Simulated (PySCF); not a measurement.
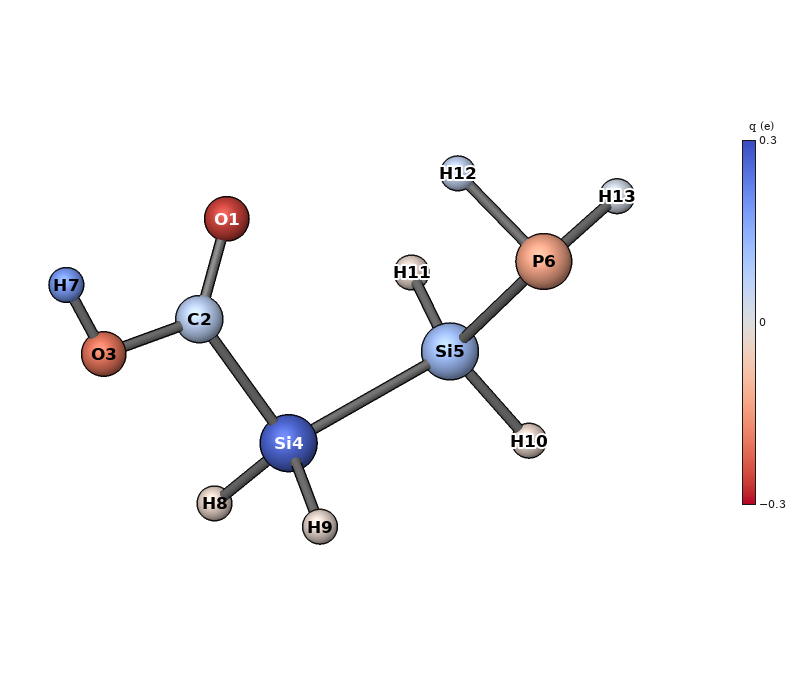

Atoms are coloured by their Mulliken charges. The computed structure is the end point of a PBE0-D3(BJ)/def2-SVP optimisation. No frequency run is at hand to confirm it as a minimum. Method: PBE0/def2-SVP, gas phase (PySCF 2.14.0).

Give the Mulliken charges atom by atom.

```json
{"atom": "O1", "value (e)": "−0.26"}
{"atom": "C2", "value (e)": "0.06"}
{"atom": "O3", "value (e)": "−0.20"}
{"atom": "Si4", "value (e)": "0.26"}
{"atom": "Si5", "value (e)": "0.11"}
{"atom": "P6", "value (e)": "−0.13"}
{"atom": "H7", "value (e)": "0.18"}
{"atom": "H8", "value (e)": "−0.03"}
{"atom": "H9", "value (e)": "−0.03"}
{"atom": "H10", "value (e)": "−0.03"}
{"atom": "H11", "value (e)": "−0.03"}
{"atom": "H12", "value (e)": "0.05"}
{"atom": "H13", "value (e)": "0.03"}
```

Mulliken values depend strongly on the basis set and can even reverse the polarity of a bond.

Time and hardware: the PBE0/def2-SVP NMR shielding run behind this (13 atoms in its input) took 12 s (wall time) on one thread of Arm Neoverse V2, with a peak memory of 0.72 GiB. The host was shared with other jobs.
